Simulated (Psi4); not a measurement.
# Single-point calculation of BSiH₄

The run: single-point calculation of BSiH₄, multiplicity 2, SMILES B[SiH2]. Method and program: SCS-MP2/aug-cc-pVDZ, UHF (Psi4 1.11).

The geometry was optimised with PBE0/6-31G*.

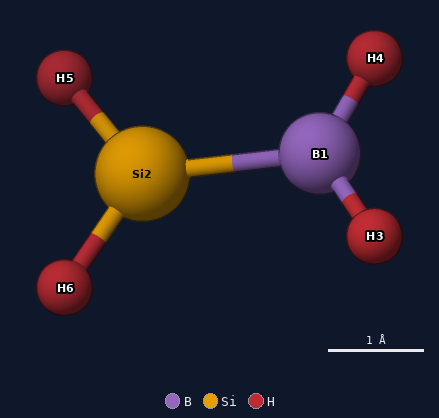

**Figure 1.** The structure (ball-and-stick view, seen at a tilt; atoms are numbered from 1 in the order of the input). Bond lengths as drawn: B–H 1.20 Å, B–Si 1.93 Å and H–Si 1.49 Å.

Input file (bh4si.in):
```
memory 1600 mb

molecule geom {
  0 2
  B     -0.00613027    -2.02546137     0.22346956
  Si     0.00778000     1.60379733    -0.17755111
  H     -1.41821489    -2.98909697     1.70354464
  H      1.39677217    -3.30067313    -1.00890588
  H      1.67110560     3.01523756    -1.95066034
  H     -1.64383685     3.37995848     1.24376860
  units au
}

set basis aug-cc-pVDZ
set reference uhf
set freeze_core true

energy('scs-mp2')
```

Run on 1 thread of Intel Xeon @ 2.50GHz (Skylake/Cascade Lake), 176 GiB of memory available, shared host.

Launched with:
```bash
psi4 -n 1 bh4si.in bh4si.out
```

Log:
```
Psi4 1.11 release

   => Loading Basis Set <=

    Name: AUG-CC-PVDZ
    Role: ORBITAL
    Keyword: BASIS

         ---------------------------------------------------------
                                   SCF
                              UHF Reference
                        1 Threads,   1525 MiB Core
         ---------------------------------------------------------

  ==> Geometry <==

    Molecular point group: c1
    Full point group: C1

    Geometry (in Bohr), charge = 0, multiplicity = 2:

       Center              X                  Y                   Z               Mass
    ------------   -----------------  -----------------  -----------------  -----------------
         B           -0.009757676911    -2.552610353108     0.282037275937    11.009305360000
         SI           0.004152593089     1.076648346892    -0.118983394063    27.976926534650
         H           -1.421842296911    -3.516245953108     1.762112355937     1.007825032230
         H            1.393144763089    -3.827822113108    -0.950338164063     1.007825032230
         H            1.667478193089     2.488088576892    -1.892092624063     1.007825032230
         H           -1.647464256911     2.852809496892     1.302336315937     1.007825032230

  Running in c1 symmetry.

  Rotational constants: A =      3.25473  B =      0.40814  C =      0.36266 [cm^-1]
  Rotational constants: A =  97574.47483  B =  12235.62577  C =  10872.26724 [MHz]
  Nuclear repulsion =   41.762490267048612

  Charge       = 0
  Multiplicity = 2
  Electrons    = 23
  Nalpha       = 12
  Nbeta        = 11

  ==> Algorithm <==

  SCF Algorithm Type is PK.
  DIIS enabled.
  MOM disabled.
  Fractional occupation disabled.
  Guess Type is SAD.
  Energy threshold   = 1.00e-08
  Density threshold  = 1.00e-08
  Integral threshold = 1.00e-12

  ==> Primary Basis <==

  Basis Set: AUG-CC-PVDZ
    Blend: AUG-CC-PVDZ
    Number of shells: 40
    Number of basis functions: 86
    Number of Cartesian functions: 90
    Spherical Harmonics?: true
    Max angular momentum: 2

  ==> Integral Setup <==

  Using in-core PK algorithm.
   Calculation information:
      Number of atoms:                   6
      Number of AO shells:              40
      Number of primitives:            106
      Number of atomic orbitals:        90
      Number of basis functions:        86

      Integral cutoff                 1.00e-12
      Number of threads:                 1

  Performing in-core PK
  Using 13998822 doubles for integral storage.
  We computed 336524 shell quartets total.
  Whereas there are 336610 unique shell quartets.

  ==> DiskJK: Disk-Based J/K Matrices <==

    J tasked:                  Yes
    K tasked:                  Yes
    wK tasked:                  No
    Memory [MiB]:             1144
    Schwarz Cutoff:          1E-12

  Minimum eigenvalue in the overlap matrix is 1.4274064018E-04.
  Reciprocal condition number of the overlap matrix is 1.7406779747E-05.
    Using symmetric orthogonalization.

  ==> Pre-Iterations <==

  SCF Guess: Superposition of Atomic Densities via on-the-fly atomic UHF (no occupation information).

   -------------------------
    Irrep   Nso     Nmo
   -------------------------
     A         86      86
   -------------------------
    Total      86      86
   -------------------------

  ==> Iterations <==

                        Total Energy        Delta E     RMS |[F,P]|

   @UHF iter SAD:  -315.01568808045926   -3.15016e+02   0.00000e+00
   @UHF iter   1:  -315.82180446029400   -8.06116e-01   2.47276e-03 DIIS/ADIIS
   @UHF iter   2:  -315.86825051190908   -4.64461e-02   9.29501e-04 DIIS/ADIIS
   @UHF iter   3:  -315.87479599953684   -6.54549e-03   3.10077e-04 DIIS/ADIIS
   @UHF iter   4:  -315.87691555146250   -2.11955e-03   1.34938e-04 DIIS/ADIIS
   @UHF iter   5:  -315.87751832957548   -6.02778e-04   7.40825e-05 DIIS
   @UHF iter   6:  -315.87774861313193   -2.30284e-04   2.10472e-05 DIIS
   @UHF iter   7:  -315.87776359670175   -1.49836e-05   5.94811e-06 DIIS
   @UHF iter   8:  -315.87776438822942   -7.91528e-07   2.22283e-06 DIIS
   @UHF iter   9:  -315.87776448747331   -9.92439e-08   7.43490e-07 DIIS
   @UHF iter  10:  -315.87776449847468   -1.10014e-08   1.93109e-07 DIIS
   @UHF iter  11:  -315.87776449917357   -6.98890e-10   6.06633e-08 DIIS
   @UHF iter  12:  -315.87776449924235   -6.87805e-11   2.46671e-08 DIIS
   @UHF iter  13:  -315.87776449925360   -1.12550e-11   8.18382e-09 DIIS
  Energy and wave function converged.

  ==> Post-Iterations <==

   @Spin Contamination Metric:   1.265174864E-02
   @S^2 Expected:                7.500000000E-01
   @S^2 Observed:                7.626517486E-01
   @S   Expected:                5.000000000E-01
   @S   Observed:                5.000000000E-01

    Orbital Energies [Eh]
    ---------------------

    Alpha Occupied:

       1A    -68.789507     2A     -7.614532     3A     -6.140665
       4A     -4.253256     5A     -4.243984     6A     -4.243398
       7A     -0.763199     8A     -0.647092     9A     -0.515868
      10A     -0.472976    11A     -0.440925    12A     -0.308797

    Alpha Virtual:

      13A      0.042475    14A      0.046234    15A      0.047651
      16A      0.047923    17A      0.070957    18A      0.074392
      19A      0.079855    20A      0.100760    21A      0.109570
      22A      0.112765    23A      0.115762    24A      0.150641
      25A      0.157117    26A      0.183719    27A      0.189147
      28A      0.200512    29A      0.206324    30A      0.267031
      31A      0.275011    32A      0.296625    33A      0.300843
      34A      0.341404    35A      0.372133    36A      0.376890
      37A      0.378450    38A      0.383841    39A      0.402907
      40A      0.431746    41A      0.449670    42A      0.461684
      43A      0.471594    44A      0.478336    45A      0.502430
      46A      0.526783    47A      0.536932    48A      0.537110
      49A      0.567504    50A      0.615929    51A      0.618083
      52A      0.621691    53A      0.645886    54A      0.669963
      55A      0.708217    56A      0.716460    57A      0.717898
      58A      0.756109    59A      0.780276    60A      0.824734
      61A      0.910087    62A      0.937741    63A      0.985605
      64A      1.052323    65A      1.090984    66A      1.158169
      67A      1.189175    68A      1.244617    69A      1.272127
      70A      1.327270    71A      1.371604    72A      1.561068
      73A      1.621612    74A      1.712695    75A      1.893604
      76A      1.917605    77A      1.957935    78A      2.054678
      79A      2.108253    80A      2.180803    81A      2.181754
      82A      2.187807    83A      2.381050    84A      2.421192
      85A      2.659648    86A      2.675506

    Beta Occupied:

       1A    -68.785331     2A     -7.614137     3A     -6.135012
       4A     -4.240778     5A     -4.240651     6A     -4.234520
       7A     -0.724317     8A     -0.634375     9A     -0.513924
      10A     -0.475360    11A     -0.434108

    Beta Virtual:

      12A      0.003517    13A      0.043269    14A      0.047806
      15A      0.047815    16A      0.067190    17A      0.074903
      18A      0.080172    19A      0.093854    20A      0.108710
      21A      0.111181    22A      0.125827    23A      0.151025
      24A      0.157480    25A      0.161565    26A      0.200291
      27A      0.207815    28A      0.216663    29A      0.220581
      30A      0.269446    31A      0.294779    32A      0.304159
      33A      0.308053    34A      0.344277    35A      0.382187
      36A      0.385130    37A      0.385513    38A      0.395520
      39A      0.405484    40A      0.439641    41A      0.452608
      42A      0.470441    43A      0.480045    44A      0.480801
      45A      0.507280    46A      0.539317    47A      0.539849
      48A      0.572640    49A      0.577154    50A      0.618107
      51A      0.621719    52A      0.630287    53A      0.647484
      54A      0.688898    55A      0.729597    56A      0.738022
      57A      0.750186    58A      0.770313    59A      0.781227
      60A      0.829204    61A      0.912953    62A      0.955828
      63A      0.988181    64A      1.057792    65A      1.103434
      66A      1.159065    67A      1.205117    68A      1.249616
      69A      1.275282    70A      1.327171    71A      1.371386
      72A      1.565030    73A      1.627685    74A      1.712415
      75A      1.890918    76A      1.918076    77A      1.958745
      78A      2.055624    79A      2.106369    80A      2.181233
      81A      2.182605    82A      2.187901    83A      2.382472
      84A      2.420981    85A      2.659975    86A      2.675882

    Final Occupation by Irrep:
              A
    DOCC [    11 ]
    SOCC [     1 ]
    NA   [    12 ]
    NB   [    11 ]

  @UHF Final Energy:  -315.87776449925360

   => Energetics <=

    Nuclear Repulsion Energy =             41.7624902670486122
    One-Electron Energy =                -518.8137960032754563
    Two-Electron Energy =                 161.1735412369732217
    Total Energy =                       -315.8777644992536011

  UHF NO Occupations:
  HONO-2 :   10  A 1.9994980
  HONO-1 :   11  A 1.9948028
  HONO-0 :   12  A 1.0000000
  LUNO+0 :   13  A 0.0051972
  LUNO+1 :   14  A 0.0005020
  LUNO+2 :   15  A 0.0005005
  LUNO+3 :   16  A 0.0001118

Computation Completed

Properties will be evaluated at   0.000000,   0.000000,   0.000000 [a0]

Properties computed using the SCF density matrix

 Multipole Moments:

 ------------------------------------------------------------------------------------
     Multipole            Electronic (a.u.)      Nuclear  (a.u.)        Total (a.u.)
 ------------------------------------------------------------------------------------

 L = 1.  Multiply by 2.5417464519 to convert [e a0] to [Debye]
 Dipole X            :          0.0004879            0.0006643            0.0011523
 Dipole Y            :         -0.0339350            0.3068551            0.2729201
 Dipole Z            :          0.0033308           -0.0335633           -0.0302325
 Magnitude           :                                                    0.2745919

 ------------------------------------------------------------------------------------

	total time  =          5 seconds =       0.08 minutes
 MINTS: Wrapper to libmints.

   Calculation information:
      Number of threads:                 1
      Number of atoms:                   6
      Number of AO shells:              40
      Number of SO shells:              40
      Number of primitives:            106
      Number of atomic orbitals:        90
      Number of basis functions:        86

      Number of irreps:                  1
      Integral cutoff                 1.00e-12
      Number of functions per irrep: [  86 ]

 OEINTS: Overlap, kinetic, potential, dipole, and quadrupole integrals
         stored in file 35.

      Computing two-electron integrals...done
      Computed 6893459 non-zero two-electron integrals.
        Stored in file 33.

  Module OCC Options:
  ----------------------------------------------------------------------------
  ACTIVE                        => (empty)
  BASIS_RELATIVISTIC            => (empty)
  BENCH                         => (empty)
  CACHELEVEL                    => (empty)
  CCL_ENERGY                    => (empty)
  CC_MAXITER                    => (empty)
  CC_TYPE                       => (empty)
  CEPA_OS_SCALE                 => (empty)
  CEPA_SOS_SCALE                => (empty)
  CEPA_SS_SCALE                 => (empty)
  CEPA_TYPE                     => (empty)
  CI_TYPE                       => (empty)
  CUBEPROP_BASIS_FUNCTIONS      => (empty)
  CUBEPROP_FILEPATH             => (empty)
  CUBEPROP_ISOCONTOUR_THRESHOLD => (empty)
  CUBEPROP_ORBITALS             => (empty)
  CUBEPROP_TASKS                => (empty)
  CUBIC_BASIS_TOLERANCE         => (empty)
  CUBIC_BLOCK_MAX_POINTS        => (empty)
  CUBIC_GRID_OVERAGE            => (empty)
  CUBIC_GRID_SPACING            => (empty)
  CUTOFF                        => (empty)
  DDX                           => (empty)
  DEBUG                         => (empty)
  DERTYPE                       => (empty)
  DF_BASIS_CC                   => (empty)
  DIE_IF_NOT_CONVERGED          => (empty)
  DIIS_MAX_VECS                 => (empty)
  DIIS_MIN_VECS                 => (empty)
  DKH_ORDER                     => (empty)
  DOCC                          => (empty)
  DO_DIIS                       => (empty)
  DO_LEVEL_SHIFT                => (empty)
  DO_SCS                        => (empty)
  DO_SOS                        => (empty)
  E3_SCALE                      => (empty)
  EA_POLES                      => (empty)
  EKT_EA                        => (empty)
  EKT_IP                        => (empty)
  EP_EA_POLES                   => (empty)
  EP_IP_POLES                   => (empty)
  EP_MAXITER                    => (empty)
  EXTERNAL_POTENTIAL_SYMMETRY   => (empty)
  E_CONVERGENCE                 => 1e-06           !
  FREEZE_CORE                   => TRUE            !
  FREEZE_CORE_POLICY            => (empty)
  FROZEN_DOCC                   => (empty)
  FROZEN_UOCC                   => (empty)
  INTEGRAL_PACKAGE              => (empty)
  IP_POLES                      => (empty)
  LEVEL_SHIFT                   => (empty)
  LITERAL_CFOUR                 => (empty)
  LS_THC_BASIS_TOLERANCE        => (empty)
  LS_THC_DF                     => (empty)
  LS_THC_PRUNING_SCHEME         => (empty)
  LS_THC_RADIAL_POINTS          => (empty)
  LS_THC_SPHERICAL_POINTS       => (empty)
  LS_THC_S_EPSILON              => (empty)
  LS_THC_WEIGHTS_TOLERANCE      => (empty)
  MAT_NUM_COLUMN_PRINT          => (empty)
  MAX_MOGRAD_CONVERGENCE        => (empty)
  MAX_RADIAL_MOMENT             => (empty)
  MBIS_D_CONVERGENCE            => (empty)
  MBIS_MAXITER                  => (empty)
  MBIS_PRUNING_SCHEME           => (empty)
  MBIS_RADIAL_POINTS            => (empty)
  MBIS_SPHERICAL_POINTS         => (empty)
  MOGRAD_DAMPING                => (empty)
  MOLDEN_WITH_VIRTUAL           => (empty)
  MO_MAXITER                    => (empty)
  MO_READ                       => (empty)
  MO_STEP_MAX                   => (empty)
  MO_WRITE                      => (empty)
  MP2_OS_SCALE                  => (empty)
  MP2_SOS_SCALE                 => (empty)
  MP2_SOS_SCALE2                => (empty)
  MP2_SS_SCALE                  => (empty)
  MP2_TYPE                      => (empty)
  MP_TYPE                       => (empty)
  NAT_ORBS                      => (empty)
  NUM_FROZEN_DOCC               => (empty)
  NUM_FROZEN_UOCC               => (empty)
  NUM_GPUS                      => (empty)
  OCC_ORBS_PRINT                => (empty)
  OEPROP                        => (empty)
  OPT_METHOD                    => (empty)
  ORBITAL_OPTIMIZER_PACKAGE     => (empty)
  ORB_OPT                       => FALSE           !
  ORB_RESP_SOLVER               => (empty)
  ORTH_TYPE                     => (empty)
  OS_SCALE                      => (empty)
  PARENT_SYMMETRY               => (empty)
  PCG_BETA_TYPE                 => (empty)
  PCG_CONVERGENCE               => (empty)
  PCG_MAXITER                   => (empty)
  PCM                           => (empty)
  PE                            => (empty)
  PRINT                         => (empty)
  PRINT_NOONS                   => (empty)
  PROPERTIES                    => (empty)
  PROPERTIES_ORIGIN             => (empty)
  PUREAM                        => (empty)
  QC_MODULE                     => (empty)
  RAS1                          => (empty)
  RAS2                          => (empty)
  RAS3                          => (empty)
  RAS4                          => (empty)
  RELATIVISTIC                  => (empty)
  RELAXED                       => (empty)
  REMP_A                        => (empty)
  RESTRICTED_DOCC               => (empty)
  RESTRICTED_UOCC               => (empty)
  RMS_MOGRAD_CONVERGENCE        => (empty)
  R_CONVERGENCE                 => (empty)
  SCF_TYPE                      => (empty)
  SCREENING                     => (empty)
  SCS_TYPE                      => (empty)
  SOCC                          => (empty)
  SOS_TYPE                      => (empty)
  SPIN_SCALE_TYPE               => SCS             !
  SS_SCALE                      => (empty)
  SYMMETRIZE                    => (empty)
  TPDM_ABCD_TYPE                => (empty)
  WFN                           => (empty)
  WFN_TYPE                      => OMP2            !
  WRITER_FILE_LABEL             => (empty)
  ZORA_BASIS_TOLERANCE          => (empty)
  ZORA_NR_DEBUG                 => (empty)
  ZORA_PRUNING_SCHEME           => (empty)
  ZORA_RADIAL_POINTS            => (empty)
  ZORA_SPHERICAL_POINTS         => (empty)

 ==============================================================================
 ==============================================================================
 ==============================================================================

                             MP2

 ==============================================================================
 ==============================================================================
 ==============================================================================

	MO spaces per irreps...

	IRREP   FC   AOCC  BOCC  AVIR    BVIR  FV
	==========================================
	   A     6     6     5    74     75     0
	==========================================

	Computing MP2 energy using SCF MOs (Canonical MP2)...
	==============================================================================
	Nuclear Repulsion Energy (a.u.)    :    41.76249026704861
	SCF Energy (a.u.)                  :  -315.87776449925360
	REF Energy (a.u.)                  :  -315.87776449925360
	Alpha-Alpha Contribution (a.u.)    :    -0.02037765527348
	Alpha-Beta Contribution (a.u.)     :    -0.15132634366571
	Beta-Beta Contribution (a.u.)      :    -0.00886452344789
	Scaled_SS Correlation Energy (a.u.):    -0.00974739290712
	Scaled_OS Correlation Energy (a.u.):    -0.18159161239885
	SCS-MP2 Total Energy (a.u.)        :  -316.06910350455956
	SOS-MP2 Total Energy (a.u.)        :  -316.07448874601903
	SCSN-MP2 Total Energy (a.u.)       :  -315.92923073380319
	SCS-MP2-VDW Total Energy (a.u.)    :  -316.08608330850637
	SOS-PI-MP2 Total Energy (a.u.)     :  -316.08962138038561
	MP2 Correlation Energy (a.u.)      :    -0.18056852238709
	MP2 Total Energy (a.u.)            :  -316.05833302164069
	==============================================================================

	total time  =          1 seconds =       0.02 minutes

    Psi4 run time: 0:00:08.06
```

Summary:

| quantity | value |
| --- | --- |
| outcome | converged |
| total energy | −316.069104 hartree |
| SCF energy | −315.877764 hartree |
| MP2 energy | −316.058333 hartree |
| correlation energy | −0.191339 hartree |
| basis functions | 86 |
| ⟨S²⟩ | 0.763 |
| wall time | 9.6 s |
| peak memory | 0.43 GiB |
